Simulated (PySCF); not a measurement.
CH₅BrGeO: excited-state calculation

System: CH₅BrGeO, SMILES C[O][GeH2][Br].
Method: TDDFT PBE0/def2-SVPD, vertical, gas phase, core orbitals frozen in the response (PySCF 2.14.0).

The geometry comes from this level: GFN2-xTB.

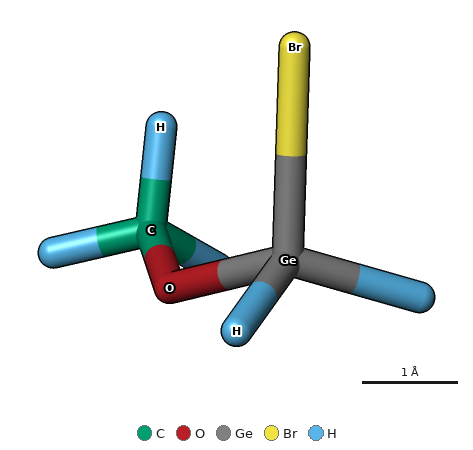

The structure (stick view, seen at a tilt). Sticks mark near contacts.

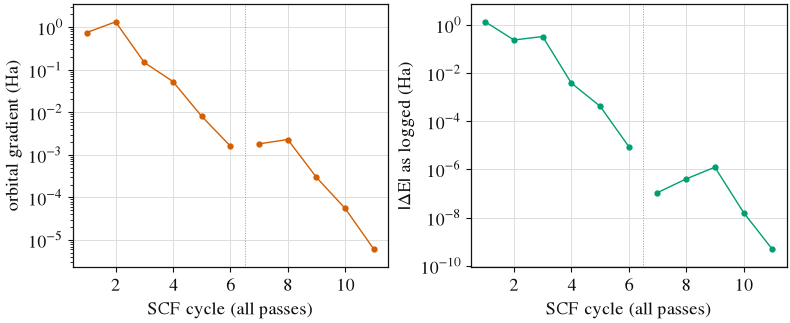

Convergence of the self-consistent field: orbital gradient and size of the energy change against the SCF cycle. The dotted line marks the change from a coarse to the final integration grid. The first 6 cycles use a coarse grid, the final grid takes over at cycle 7, and the field converges after 11 cycles in all.

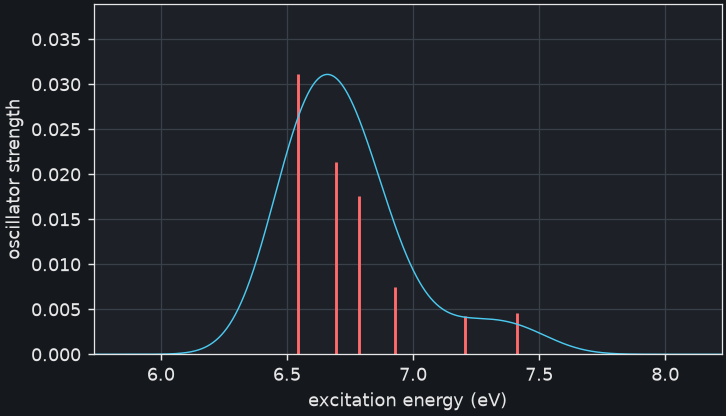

Computed excitations as sticks (degenerate states added up, dark ones marked on the axis), with a Gaussian envelope of 0.35 eV full width at half maximum, scaled to the tallest. Of the 6 states the lowest lies at 6.55 eV (f = 0.031); the strongest line is at 6.55 eV, or 189 nm (f = 0.031).

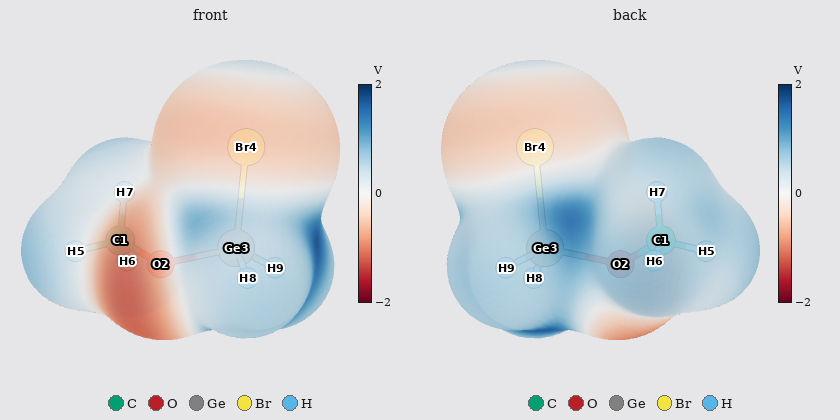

The molecular electrostatic potential painted on the density surface at 0.002 e/bohr³, seen at a tilt and from behind; red is negative and blue positive.

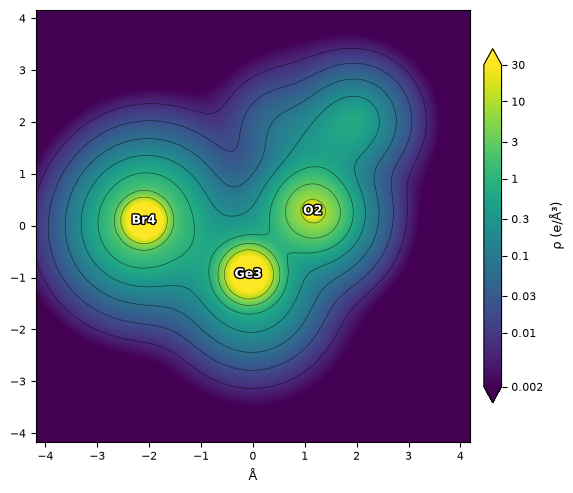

Electron density on the plane of atoms O2, Ge3 and Br4. Ge–Br (2.27 Å): ρ at the midpoint is about 0.7 e/Å³.

The input that produced these results follows, with the program's output.

**Input**
```
{"job": {"kind": "uv", "xc": "PBE0", "basis": "def2-SVPD", "nstates": 6, "ntriplets": 2}, "charge": 0, "multiplicity": 1}
C     -1.394825     0.344658    -0.132010
O     -0.397944    -0.382756     0.560129
Ge     1.291050    -0.558838     0.191963
Br     2.170236     1.516531    -0.106839
H     -2.239118     0.452636     0.549086
H     -1.720550    -0.192237    -1.025407
H     -1.041931     1.338575    -0.421911
H      1.795215    -1.190560     1.451441
H      1.551429    -1.322016    -1.091633
```

The first line tells a small driver script what to run in PySCF; the rest is the geometry in Å.

Run as:
```bash
OMP_NUM_THREADS=1 python <driver script> task.json out
```

**Output**
```
coarse grid: 37472 points
cycle   1  E = -4766.1056157778  dE = -1.337e+00  |g| = 7.450e-01  |ddm| = 3.754e+00
cycle   2  E = -4765.8704898042  dE =  2.351e-01  |g| = 1.329e+00  |ddm| = 2.106e+00
cycle   3  E = -4766.1981369115  dE = -3.276e-01  |g| = 1.479e-01  |ddm| = 1.414e+00
cycle   4  E = -4766.2019513742  dE = -3.814e-03  |g| = 5.251e-02  |ddm| = 2.101e-01
cycle   5  E = -4766.2023715870  dE = -4.202e-04  |g| = 8.048e-03  |ddm| = 6.087e-02
cycle   6  E = -4766.2023804452  dE = -8.858e-06  |g| = 1.608e-03  |ddm| = 1.147e-02
final grid: 75392 points
cycle   7  E = -4766.2023266326  dE =  1.081e-07  |g| = 1.811e-03  |ddm| = 5.158e-03
cycle   8  E = -4766.2023262304  dE =  4.022e-07  |g| = 2.290e-03  |ddm| = 5.060e-03
cycle   9  E = -4766.2023274600  dE = -1.230e-06  |g| = 2.952e-04  |ddm| = 2.772e-03
cycle  10  E = -4766.2023274761  dE = -1.611e-08  |g| = 5.503e-05  |ddm| = 3.102e-04
cycle  11  E = -4766.2023274766  dE = -4.820e-10  |g| = 6.067e-06  |ddm| = 4.978e-05
converged SCF energy = -4766.2023274766

Static polarisability (au): isotropic 67.753, principal 58.557 67.827 76.874

Singlet excitations
state   eV       nm        f      main configurations
  1   6.5455    189.4   0.03109   H->L 0.60, H-1->L 0.35
  2   6.6946    185.2   0.02138   H-1->L 0.58, H->L 0.31
  3   6.7857    182.7   0.01758   H-2->L 0.90
  4   6.9282    179.0   0.00747   H->L+1 0.90
  5   7.2077    172.0   0.00422   H-1->L+1 0.89
  6   7.4115    167.3   0.00454   H-3->L 0.60, H-2->L+1 0.32

Triplet excitations (Tamm-Dancoff, eV): 6.0595 6.2576
```

**Summary**

```json
{"quantity": "outcome", "value": "converged"}
{"quantity": "total energy", "value": "−4766.202327 hartree"}
{"quantity": "HOMO", "value": "−8.23 eV"}
{"quantity": "LUMO", "value": "−0.39 eV"}
{"quantity": "dipole moment", "value": "1.35 D"}
{"quantity": "mean polarisability", "value": "67.75 a.u."}
{"quantity": "lowest singlet excitation", "value": "6.55 eV"}
{"quantity": "hardware", "value": "1 CPU thread, shared host"}
{"quantity": "wall time", "value": "18 s"}
{"quantity": "peak memory", "value": "0.7 GiB"}
```

Spin–orbit coupling is left out, which matters for the heavy atoms.

Hardware used: one thread of AMD EPYC 7B13. The machine was shared with other jobs.
